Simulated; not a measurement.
# Structure of SnSe

SnSe (space group P6₃mc, No. 186), with a = 4.972 Å and c = 5.934 Å. The picture shows the structure after relaxing cell and atoms with LDA.

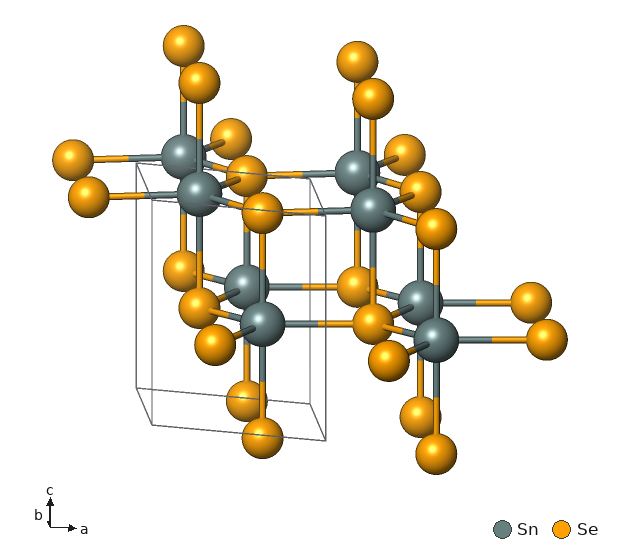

Thin lines mark the conventional cell. Atoms beyond the cell are drawn where they complete the neighbours of those inside.

Each Sn has five Se neighbours, four at 2.87–2.93 Å and one at 3.01 Å, at the corners of a trigonal bipyramid. The SnSe₅ trigonal bipyramids share edges and corners with one another. Each Se is bound to five Sn. Taken together, the bonds run through the whole crystal in three dimensions.

The conventional cell holds 2 formula units in 127.0 Å³, which makes a density of 5.17 g/cm³. The structure was constructed for the calculation and doesn't come from an experiment.

Measured cost: 25 s on 2 threads of Arm Neoverse V1, shared host (cell relaxation, LDA, SnSe, 4 atoms, k-mesh 9×9×6, cutoff 420 eV).
